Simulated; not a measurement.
## Electronic structure of C₃H₇ClOZn (SMILES CC(C)[O][Zn][Cl]) in real space

The calculation's input:

```
crystal:
  periodic: [false, false, false]
  atoms:
    - {symbol: C, position_ang: [-0.643844, -0.255586, 1.259514]}
    - {symbol: C, position_ang: [0.600884, 0.101827, 0.468938]}
    - {symbol: C, position_ang: [0.923152, -0.949328, -0.576631]}
    - {symbol: O, position_ang: [0.492419, 1.380799, -0.107047]}
    - {symbol: Zn, position_ang: [-0.749322, 1.786143, -1.302539]}
    - {symbol: Cl, position_ang: [-2.145403, 2.424911, -2.715278]}
    - {symbol: H, position_ang: [-0.527870, -1.205824, 1.787202]}
    - {symbol: H, position_ang: [-1.505857, -0.354773, 0.586414]}
    - {symbol: H, position_ang: [-0.867432, 0.522802, 1.991262]}
    - {symbol: H, position_ang: [1.447213, 0.162698, 1.168180]}
    - {symbol: H, position_ang: [0.084128, -1.059019, -1.276485]}
    - {symbol: H, position_ang: [1.103265, -1.927497, -0.123172]}
    - {symbol: H, position_ang: [1.809167, -0.661952, -1.145558]}
basis:
  gaussian: {orbitals: def2-TZVPP}
hamiltonian: {xc: pbe0, dispersion: d4}
output: {orbitals: {seedname: orbitals}}
```

Command:

```sh
dft run in.yaml --threads 2 --pin off --events-out ev --progress --plain --max-ram 32768MiB --backend cuda --devices 0, --max-vram 18GiB
```

Geometry: PBE0-D4/def2-TZVP.

These are results of an electronic-structure code, RKS PBE0-D4/def2-TZVPP, not measurements.

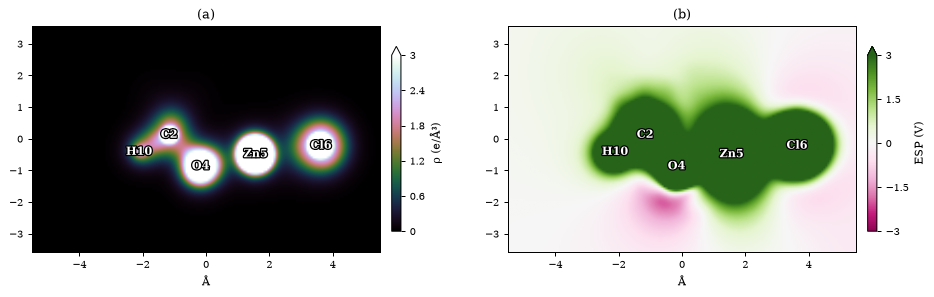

Figure 1. (a) electron density; (b) electrostatic potential on the plane of atoms O4, Zn5 and Cl6.

Describe what can be read from this map.

The plane passes through C, O, Zn, Cl and H nuclei. C–O (1.41 Å): ρ is about 2.1 e/Å³ halfway, with its minimum of 1.8 e/Å³ about 0.5 Å from C. Zn–O (1.77 Å): ρ at the midpoint is about 0.93 e/Å³. Zn–Cl (2.09 Å): ρ is about 0.76 e/Å³ halfway. C–H (1.10 Å): ρ is about 2 e/Å³ halfway. In this plane, outside the dense part of the molecule, the potential is most negative (−2.0 V) near O4.

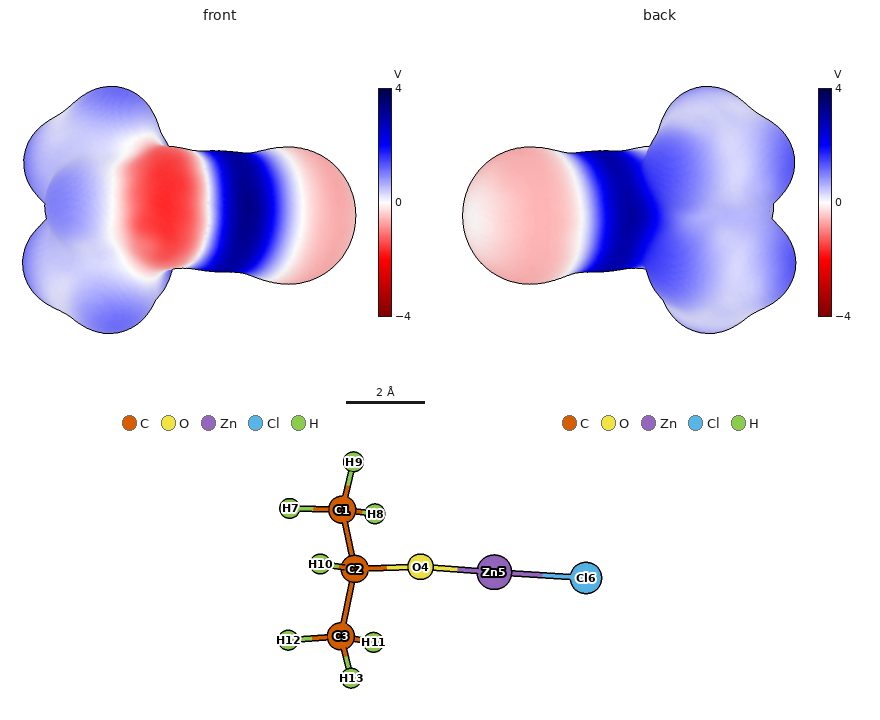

Figure 2. The electrostatic potential painted on the density surface at 0.004 e/bohr³, seen from the front and from behind; red is negative and blue positive. The bare structure is drawn below in the same view.

Describe the electrostatic potential map.

The most negative region (about −1.6 V, or −37 kcal/mol for a unit charge) lies over O4, the most positive (about +3.3 V, or +76 kcal/mol for a unit charge) over Zn5. O4 is a likely acceptor of a hydrogen bond.

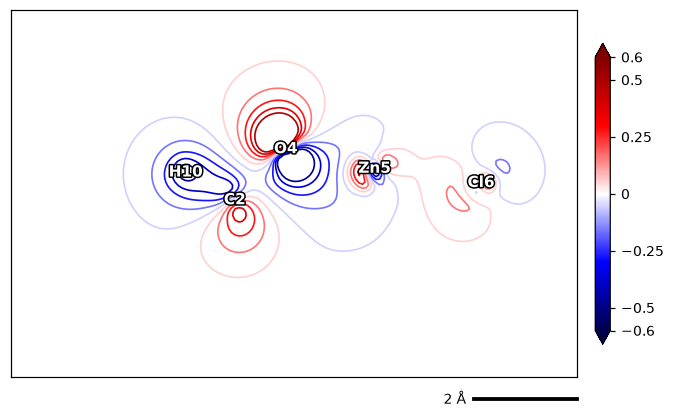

Figure 3. The HOMO−1 on the plane of atoms C2, O4 and Zn5 (values in Å⁻³ᐟ²; the overall sign is arbitrary).

Where does this orbital lie, and at what energy?

It lies mainly on O4 (about 45 %), C2 (about 15 %), Zn5 (about 10 %) and H10 (about 10 %). Its energy is −8.11 eV.

The PBE0-D4/def2-TZVPP single point behind this (13 atoms in its input) took 5.5 s (wall time) on one NVIDIA H100 GPU, with 2 threads of AMD EPYC 7R13. The host and GPU were shared, and the program was a development build.
